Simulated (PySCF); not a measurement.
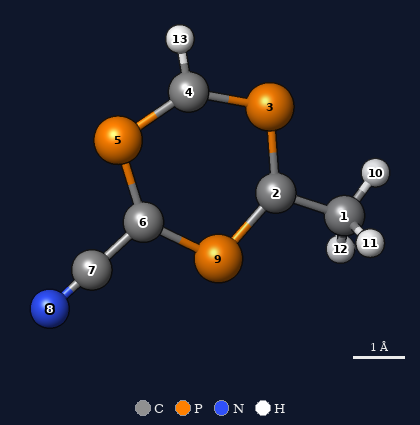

The structure as given in the input (ball-and-stick view, seen at a tilt; atoms are numbered from 1 in the order of the input). Bond lengths as drawn: C–C 1.41 to 1.51 Å, C–H 1.09 Å, C–N 1.15 Å and C–P 1.73 to 1.75 Å.

# NMR shielding calculation, with input and output: C₅H₄NP₃

The run: NMR shielding calculation of C₅H₄NP₃, SMILES Cc1pcpc(C#N)p1. Method and program: GIAO KT3/6-31++G** NMR shielding, non-relativistic, gas phase (PySCF 2.14.0).

The geometry comes from this level: GFN2-xTB. It belongs to a series of runs on one base structure; here: KT3/6-31++G**; grid level 4; guess atom. Figures and captions count atoms from 1; the log counts them from 0 in places.

**Log**
```
final grid: 320976 points
cycle   1  E = -1282.3685863921  dE =  2.823e+00  |g| = 1.851e+00  |ddm| = 2.682e+01
cycle   2  E = -1279.5470599543  dE =  2.822e+00  |g| = 3.319e+00  |ddm| = 6.500e+01
cycle   3  E = -1283.3091096117  dE = -3.762e+00  |g| = 5.466e-01  |ddm| = 7.292e+01
cycle   4  E = -1283.2168911729  dE =  9.222e-02  |g| = 8.155e-01  |ddm| = 2.863e+00
cycle   5  E = -1283.3821526603  dE = -1.653e-01  |g| = 1.597e-01  |ddm| = 1.822e+00
cycle   6  E = -1283.3887442838  dE = -6.592e-03  |g| = 6.184e-02  |ddm| = 7.017e-01
cycle   7  E = -1283.3895354099  dE = -7.911e-04  |g| = 3.574e-02  |ddm| = 3.172e-01
cycle   8  E = -1283.3899924923  dE = -4.571e-04  |g| = 6.918e-03  |ddm| = 1.145e-01
cycle   9  E = -1283.3900075297  dE = -1.504e-05  |g| = 2.706e-03  |ddm| = 3.617e-02
cycle  10  E = -1283.3900101047  dE = -2.575e-06  |g| = 1.235e-03  |ddm| = 1.472e-02
cycle  11  E = -1283.3900105329  dE = -4.282e-07  |g| = 6.050e-04  |ddm| = 4.263e-03
cycle  12  E = -1283.3900106439  dE = -1.110e-07  |g| = 1.294e-04  |ddm| = 2.267e-03
cycle  13  E = -1283.3900106434  dE =  4.948e-10  |g| = 1.388e-04  |ddm| = 5.223e-04
cycle  14  E = -1283.3900106487  dE = -5.299e-09  |g| = 3.080e-05  |ddm| = 3.104e-04
cycle  15  E = -1283.3900106490  dE = -2.942e-10  |g| = 6.761e-06  |ddm| = 1.914e-04
converged SCF energy = -1283.3900106490

GIAO shielding tensors (ppm)
atom      isotropic    diamagn.    paramagn.     s11        s22        s33       span
  0 C      164.326     236.548     -72.222    150.984    152.935    189.058     38.074
  1 C        9.215     278.834    -269.619   -169.239      0.160    196.723    365.962
  2 P      196.531     965.344    -768.813    -78.467     78.389    589.671    668.138
  3 C       31.045     275.266    -244.221   -146.398     51.998    187.534    333.932
  4 P      170.030     959.900    -789.870   -167.102     48.915    628.276    795.379
  5 C       45.332     230.194    -184.862   -131.230     84.135    183.092    314.322
  6 C       86.509     291.662    -205.153    -10.030     -4.754    274.311    284.341
  7 N      -18.047     322.590    -340.636   -115.670    -99.820    161.350    277.021
  8 P      144.431     968.262    -823.831   -161.017     42.249    552.061    713.078
  9 H       28.452      28.783      -0.331     23.833     28.814     32.708      8.876
 10 H       28.434      26.966       1.468     24.223     26.822     34.257     10.034
 11 H       28.257      26.790       1.467     23.365     28.027     33.379     10.014
 12 H       21.018      28.073      -7.055     16.327     20.330     26.397     10.069
```

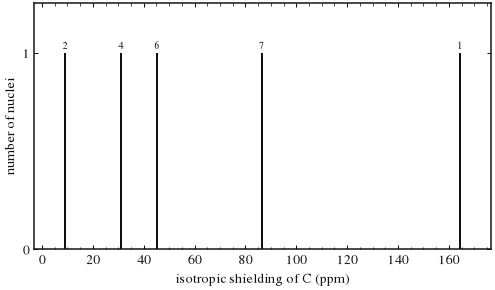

Isotropic shieldings of the carbon nuclei in this fixed geometry, labelled by atom number; shielding grows to the right, so chemical shift grows to the left. The least shielded is C2 (9.2 ppm), the most shielded C1 (164.3 ppm).

The run was set up as follows.

**Input**
```
{"job": {"kind": "nmr", "xc": "KT3", "basis": "6-31++G**", "pop": false, "grid": 4, "scf": {"guess": "atom"}}, "charge": 0, "multiplicity": 1}
C     -2.418741    -0.533921    -0.084838
C     -0.993871    -0.032330    -0.039658
P     -0.849998     1.701844    -0.159457
C      0.843656     2.058100    -0.114215
P      2.298275     1.140791     0.023353
C      1.752316    -0.522141     0.128625
C      2.813185    -1.442902     0.253119
N      3.679021    -2.190961     0.353498
P      0.185129    -1.305335     0.115852
H     -3.124211     0.290121     0.017016
H     -2.618844    -1.033418    -1.034088
H     -2.606963    -1.256269     0.709458
H      1.036657     3.126909    -0.186394
```

The first line tells a small driver script what to run in PySCF; the rest is the geometry in Å.

Command:
```bash
OMP_NUM_THREADS=1 python <driver script> task.json out
```

**Summary**

| quantity | value |
| --- | --- |
| outcome | converged |
| total energy | −1283.390011 hartree |
| HOMO | −6.91 eV |
| LUMO | −3.96 eV |
| dipole moment | 4.94 D |
| isotropic shielding, C | 9.2 to 164.3 ppm |
| isotropic shielding, P | 144.4 to 196.5 ppm |
| isotropic shielding, N | −18.0 ppm |
| isotropic shielding, H | 21.0 to 28.5 ppm |
| hardware | 1 CPU thread, shared host |
| wall time | 4.4 min |
| peak memory | 0.79 GiB |

**Notes**

Settings noted for this run: KT3/6-31++G**; grid level 4; guess atom.

Hardware: one thread of Intel Xeon at 2.5 GHz. The machine was shared with other jobs.
